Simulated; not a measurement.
# SnO$_{2}$: single-point calculation

- system: SnO$_{2}$ (slab, 6 atoms in the cell)
- method: DFT PBE+D3(BJ), scalar-relativistic, plane waves, PAW, PAW set soft_1, no spin polarisation

Figures and captions count atoms from 1; the log counts them from 0 in places.

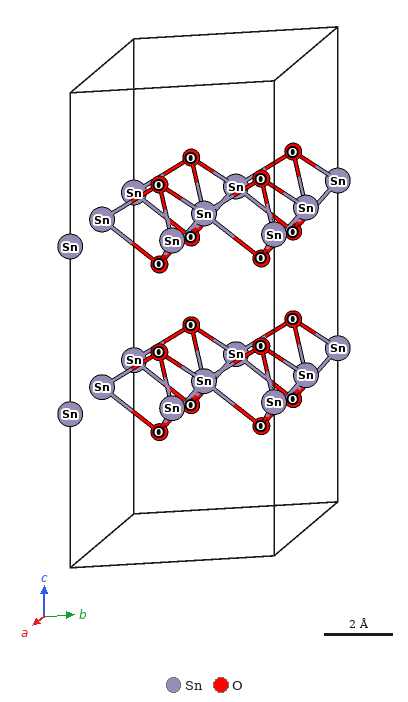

The structure as given in the input (ball-and-stick view of the 2 × 2 repeat of the cell, with the vacuum cut short, seen slightly off an axis).

Input
```yaml
crystal:
  lattice:
    - [3.0899078398, 0.0, 0.0]
    - [-1.5449539199, 2.6759386846, 0.0]
    - [0.0, 0.0, 22.42145888]
  atoms:
    - { symbol: Sn, position: [0.0, 0.0, 0.2555750164] }
    - { symbol: O, position: [0.3333333333, 0.6666666667, 0.3104494439] }
    - { symbol: O, position: [0.3333333333, 0.6666666667, 0.2007005888] }
    - { symbol: Sn, position: [0.0, 0.0, 0.4857442247] }
    - { symbol: O, position: [0.3333333333, 0.6666666667, 0.5406186522] }
    - { symbol: O, position: [0.3333333333, 0.6666666667, 0.4308697972] }
basis:
  ecutwfc: 420
kpoints:
  mp_grid: { grid: [9, 9, 1] }
hamiltonian:
  xc: pbe
  pseudopotentials: { kind: paw, paw: { folder: soft_1 } }
  dispersion: d3bj
scf:
  occupations: { method: gaussian, width: 0.05 }
output:
  forces: true
  eigenvalues: true
efield:
  axis: 3
  dipole_correction: true
  ramp_width: 0.04
```

Machine: 1 thread of AMD EPYC (Zen 3), 32 GiB of memory available, shared host.

Run as:
```bash
dft run input.yaml --threads 1 --pin off --max-ram 3072MiB --backend cpu --events-out ev --progress --plain --runs-dir out
```

The program's output
```
Engine: dft, x86_64-unknown-linux-gnu
Pseudopotentials: kind: paw
Pseudopotential: Sn, paw, valence charge 14, recommended cutoff 420 eV (normal), [file]
Pseudopotential: O, paw, valence charge 6, recommended cutoff 420 eV (normal), [file]
Functional definition: PBE
  parameter kappa = 0.804
  parameter beta = 0.06672455060314922
  exchange = pbe_x(kappa = kappa, mu = beta*pi^2/3)
  correlation = pbe_c(beta = beta)
Crystal: 6 atoms, lattice volume = 185.390 Å³
Basis set: ecut = 420 eV, 3615 PW (Γ), exchange–correlation on 48×48×300 points (8 copies of the dense FFT grid, shifted against one another)
Bands: 32, of which v1, the nominal top of the filled ones, is band 26 counted from 1 (25 counted from 0)
Symmetry: 6 space group operations
k-points: 12 of 81 (time reversal used)
Non-local potential: Sn, projectors of the file, l = 0: 2, l = 1: 2, l = 2: 2, l = 3: 1
Non-local potential: O, projectors of the file, l = 0: 2, l = 1: 2, l = 2: 1
PAW form: soft (Blöchl's): semilocal exchange-correlation on the pseudo side does not see the compensation charge
PAW one-centre angular grid: Sn, 590 points (default); XC on 64 Gauss nodes
PAW one-centre angular grid: O, 110 points (default); XC on 64 Gauss nodes
Initial density: superposition of atomic densities (neutral atoms: chi_scale 0, normalization atom)
Initial wavefunctions: pseudopotential atomic-orbital guess
Functional: x = pbe(κ = 0.804, μ = 0.2195149727645171), c = pbe(β = 0.06672455060314922)
SCF iter   1: F=—  HF=-14320.995094 eV  |F-HF|=—  |Δ(HF+E_count)|=         —  Δρ=9.99e-2  dr2=2.24e1  ethr=3.10e-3  p=-0.000 e·Å  D=-9.27e-8 V/Å  ΔV_dip=0.00 eV  dr2_dipole=5.73e-8  V_vac-E_F(+/−)=9.44/9.44 eV  ⟨swp⟩=8.1  Hψ=1964  notcnv=0
efield: sawtooth ramp at fractional position 0.8507 (placed from the atoms, in the widest stretch of the axis that holds none; the zero of the levels goes with the place), width 0.0400; the density the first Hamiltonian is built on has a dipole p = -0.000 e·Å; the dipole correction subtracts the counter field D = -9.27e-8 V/Å, which shifts the + side's vacuum level by +0.00 eV against the − side's; the planar-averaged density in the ramp window peaks in size at 1.6e-6 e/Å³
preconditioner: auto → none  [insulator: Δε(μ)=2.069 eV  Ē_g=17.768 eV  σ=0.050 eV  W_gap=1.00  n_scr=14 (ndim 8)  ℏωp=19.7 eV  f_vac=0.543  D(μ)=0.00/eV (n_scr^D=0)  ε∞_Penn≈2.2]
SCF iter   2: F=—  HF=-14317.995987 eV  |F-HF|=—  |Δ(HF+E_count)|=    3.00e0  Δρ=8.53e-2  dr2=1.12e1  ethr=3.10e-3  p=0.000 e·Å  D=1.67e-4 V/Å  ΔV_dip=-0.00 eV  dr2_dipole=4.87e-6  V_vac-E_F(+/−)=7.43/7.43 eV  ⟨swp⟩=4.1  Hψ=1197  notcnv=0  defer=23
preconditioner: auto → LDOS  [insulator: Δε(μ)=0.112 eV  Ē_g=18.149 eV  σ=0.050 eV  W_gap=0.63  n_scr=14 (ndim 8)  ℏωp=19.7 eV  f_vac=0.556  D(μ)=2.22/eV (n_scr^D=10)  ε∞_Penn≈2.2  β→1.0]
SCF iter   3: F=—  HF=-14315.131003 eV  |F-HF|=—  |Δ(HF+E_count)|=    2.86e0  Δρ=9.32e-3  dr2=1.00e-1  ethr=3.10e-3  p=-0.000 e·Å  D=-1.28e-4 V/Å  ΔV_dip=0.00 eV  dr2_dipole=5.43e-7  V_vac-E_F(+/−)=8.29/8.29 eV  ⟨swp⟩=4.2  Hψ=1059  notcnv=0  defer=20
SCF iter   4: F=—  HF=-14315.124407 eV  |F-HF|=—  |Δ(HF+E_count)|=   6.60e-3  Δρ=1.86e-3  dr2=8.37e-3  ethr=1.93e-4  p=0.000 e·Å  D=1.83e-4 V/Å  ΔV_dip=-0.00 eV  dr2_dipole=1.77e-6  V_vac-E_F(+/−)=8.13/8.14 eV  ⟨swp⟩=2.6  Hψ=719  notcnv=0  defer=22
SCF iter   5: F=—  HF=-14315.121901 eV  |F-HF|=—  |Δ(HF+E_count)|=   2.51e-3  Δρ=6.16e-4  dr2=6.19e-4  ethr=1.61e-5  p=-0.001 e·Å  D=-6.99e-4 V/Å  ΔV_dip=0.02 eV  dr2_dipole=3.59e-6  V_vac-E_F(+/−)=8.10/8.08 eV  ⟨swp⟩=3.2  Hψ=758  notcnv=0  defer=22
SCF iter   6: F=—  HF=-14315.121938 eV  |F-HF|=—  |Δ(HF+E_count)|=   3.68e-5  Δρ=3.51e-4  dr2=2.10e-4  ethr=1.19e-6  p=-0.000 e·Å  D=-5.04e-5 V/Å  ΔV_dip=0.00 eV  dr2_dipole=1.90e-8  V_vac-E_F(+/−)=8.07/8.07 eV  ⟨swp⟩=2.8  Hψ=692  notcnv=0  defer=22
SCF iter   7: F=—  HF=-14315.121925 eV  |F-HF|=—  |Δ(HF+E_count)|=   1.34e-5  Δρ=9.82e-5  dr2=1.36e-5  ethr=4.04e-7  p=-0.000 e·Å  D=-2.08e-4 V/Å  ΔV_dip=0.00 eV  dr2_dipole=2.55e-7  V_vac-E_F(+/−)=8.08/8.07 eV  ⟨swp⟩=2.1  Hψ=480  notcnv=0  defer=22
SCF iter   8: F=—  HF=-14315.122049 eV  |F-HF|=—  |Δ(HF+E_count)|=   1.25e-4  Δρ=3.09e-5  dr2=2.19e-6  ethr=2.61e-8  p=-0.000 e·Å  D=-1.97e-4 V/Å  ΔV_dip=0.00 eV  dr2_dipole=4.35e-7  V_vac-E_F(+/−)=8.08/8.07 eV  ⟨swp⟩=3.3  Hψ=788  notcnv=0  defer=22
SCF iter   9: F=—  HF=-14315.122050 eV  |F-HF|=—  |Δ(HF+E_count)|=   7.17e-7  Δρ=1.16e-5  dr2=8.14e-7  ethr=4.21e-9  p=-0.000 e·Å  D=-1.85e-4 V/Å  ΔV_dip=0.00 eV  dr2_dipole=3.10e-7  V_vac-E_F(+/−)=8.08/8.07 eV  ⟨swp⟩=2.2  Hψ=514  notcnv=0  defer=22
SCF iter  10: F=—  HF=-14315.122051 eV  |F-HF|=—  |Δ(HF+E_count)|=   5.51e-7  Δρ=8.26e-6  dr2=4.28e-7  ethr=1.56e-9  p=-0.000 e·Å  D=-1.40e-4 V/Å  ΔV_dip=0.00 eV  dr2_dipole=1.72e-7  V_vac-E_F(+/−)=8.08/8.07 eV  ⟨swp⟩=1.3  Hψ=391  notcnv=0  defer=22
SCF iter  11: F=—  HF=-14315.122051 eV  |F-HF|=—  |Δ(HF+E_count)|=   9.28e-8  Δρ=6.17e-6  dr2=1.20e-7  ethr=8.23e-10  p=-0.000 e·Å  D=-6.04e-5 V/Å  ΔV_dip=0.00 eV  dr2_dipole=2.75e-8  V_vac-E_F(+/−)=8.08/8.07 eV  ⟨swp⟩=2.0  Hψ=465  notcnv=0  defer=22
SCF iter  12: F=-14315.122051 eV  HF=-14315.122051 eV  |F-HF|=7.97e-8  |Δ(HF+E_count)|=   1.06e-8  Δρ=2.83e-6  dr2=1.92e-8  ethr=1.92e-10  p=-0.000 e·Å  D=-1.42e-5 V/Å  ΔV_dip=0.00 eV  dr2_dipole=1.26e-9  V_vac-E_F(+/−)=8.07/8.07 eV  ⟨swp⟩=16.2  Hψ=2144  notcnv=0
SCF 1 converged in 12 iterations: F = -14315.122051 eV  dr2 = 1.92e-8
  greatest PAW one-centre occupation: 0.995 electrons in one spin orbital (limit 2), on the Sn atom at site 0 (counted from 0), in its partial waves of l = 2
```

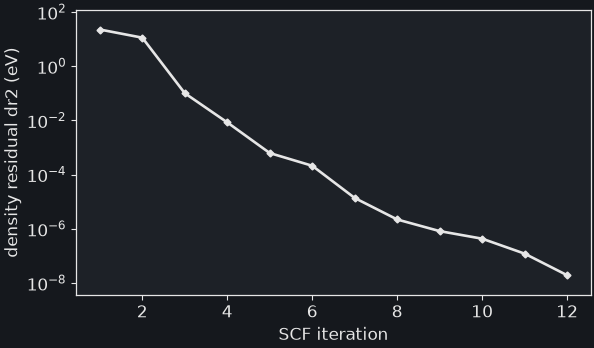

Convergence of the self-consistent field: density residual dr2 against the SCF iteration. The residual falls at every step.

```
SCF converged after 12 iterations
Free energy (F): -14315.122051 eV
Harris-Foulkes:  -14315.122051 eV  (|F-HF|=7.97e-8)
Internal energy: -14315.122041 eV  (E = F + TS)
E sigma→0 (E₀):  -14315.122046 eV
Entropy (-TS):   -0.000010 eV (-0.002 meV/atom)
Fermi energy:    -1.031572 eV
Dipole field:    D = 0.000035 V/Å  (p = 0.000036 e·Å, saw-weighted, corrected)
Work function:   Φ+ = 8.0742 eV   Φ− = 8.0749 eV
Levels:          The Fermi level and band energies are counted from a zero that moves with the ramp; work functions are not
--- Per-component energies (eV) ---
  E_band       = -687.786144
  E_kinetic    = 1008.336370
  E_local      = -40675.529794  (includes V_loc(G=0)·N_el)
  E_nonlocal   = 499.026968
  E_hartree    = 19914.675402
  E_xc         = -535.483482
  E_vxc        = -523.054882  (∫ρ·V_xc dr)
  E_paw        = -9393.673002  (= ΣΔE_a)
  E_vpaw       = -825.913963  (= ΣTr[D̂ρ^β])
  E_aug_tail   = 0.003381  (compensation charges beyond the density's cutoff)
  E_efield     = 0.000000  (sawtooth field / dipole correction)
  E_vefield    = 0.000000  (∫n·V_field dr)
  E_ewald      = 14868.424464
  E_disp       = -0.902347  (pairwise vdW)
  E_smearing   = -0.000010  (= −TS)
  E_closure    = -0.000000  (closes the sum)
  Σ components = -14315.122051   (vs F -14315.122051, Δ=0.00e0)
--- Forces (eV/Å), atoms counted from 1 ---
  atom   1  Sn     0.00000000     0.00000000    -0.05200934
  atom   2  O      0.00000000     0.00000000    -0.16708943
  atom   3  O      0.00000000     0.00000000     0.00852900
  atom   4  Sn     0.00000000     0.00000000     0.05205241
  atom   5  O      0.00000000     0.00000000    -0.00851408
  atom   6  O      0.00000000     0.00000000     0.16701699
  max |Σ_I F_I| component: 1.45e-5 eV/Å
--- Band table (eV; the first three rows and the last of 12) ---
  k-point 0: bands = ["-22.1933", "-22.1933", "-22.1930", "-22.1930", "-22.1234", "-22.1231", "-21.8609", "-21.8609", "-21.8607", "-21.8607", "-19.9806", "-19.9162", "-18.2929", "-18.1934", "-7.2326", "-6.9194", "-2.8386", "-2.8386", "-2.7834", "-2.7834", "-2.5304", "-2.2816", "-2.2816", "-2.2289", "-2.2289", "-1.8085", "-0.9275", "-0.4375", "4.1586", "4.5677", "6.7445", "6.9470"]
  k-point 1: bands = ["-22.2605", "-22.2596", "-22.1542", "-22.1539", "-22.0666", "-22.0664", "-21.9411", "-21.9399", "-21.8683", "-21.8680", "-19.8263", "-19.7626", "-18.1373", "-18.0396", "-7.2677", "-6.9962", "-3.5754", "-3.3613", "-3.0018", "-2.9470", "-2.7473", "-2.6758", "-2.4030", "-2.3047", "-2.2489", "-1.6924", "-0.2234", "0.1239", "4.7500", "5.1302", "6.9773", "7.1857"]
  k-point 2: bands = ["-22.3820", "-22.3803", "-22.1221", "-22.1191", "-22.0539", "-22.0536", "-21.9682", "-21.9678", "-21.8868", "-21.8865", "-19.4102", "-19.3474", "-17.7581", "-17.6642", "-7.4762", "-7.3125", "-4.5418", "-4.1828", "-3.7001", "-3.5981", "-3.4004", "-3.3457", "-2.3614", "-2.2993", "-2.2030", "-1.5177", "0.8334", "1.0647", "5.8784", "5.9830", "6.0496", "6.4024"]
  k-point 11: bands = ["-22.4234", "-22.4195", "-22.3950", "-22.3914", "-22.0165", "-22.0161", "-22.0134", "-22.0132", "-21.8152", "-21.8147", "-18.1470", "-18.0826", "-16.8792", "-16.7951", "-7.8728", "-7.8194", "-6.5470", "-6.4861", "-4.7798", "-4.7063", "-4.6577", "-4.2730", "-3.4520", "-3.3209", "-1.7173", "-1.1458", "3.2370", "3.3278", "3.3410", "3.4375", "8.2225", "8.4709"]
```

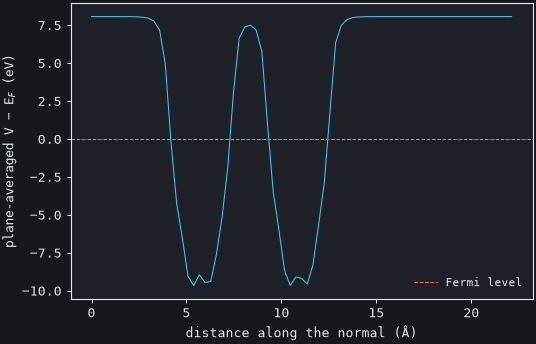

Plane average of the electrostatic potential energy of an electron across the cell, from the Fermi level. The vacuum level lies 8.07 eV above the Fermi level.

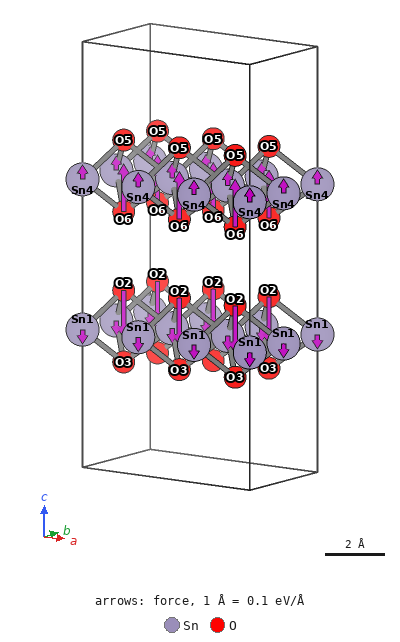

Forces on the atoms as pink arrows (ball-and-stick view of the 3 × 2 repeat of the cell, with the vacuum cut short, seen slightly off an axis; atoms are numbered from 1 in the order of the input); the smallest are left out. The largest act on O2, O6 (0.17 eV/Å); Sn1, Sn4 (0.05 eV/Å). The geometry is not a stationary point of this energy.

Results in brief

| quantity | value |
| --- | --- |
| outcome | converged |
| electrons treated | 52 |
| free energy | −14315.1221 eV |
| work function, top face | 8.07 eV |
| work function, bottom face | 8.07 eV |
| Fermi energy | −1.032 eV |
| gap on the k-point mesh | 0.22 eV |
| work function (upper face) | 8.07 eV |
| largest force (length of the vector) | 0.167 eV/Å |
| wall time | 5.8 s |
| peak memory | 0.43 GiB |
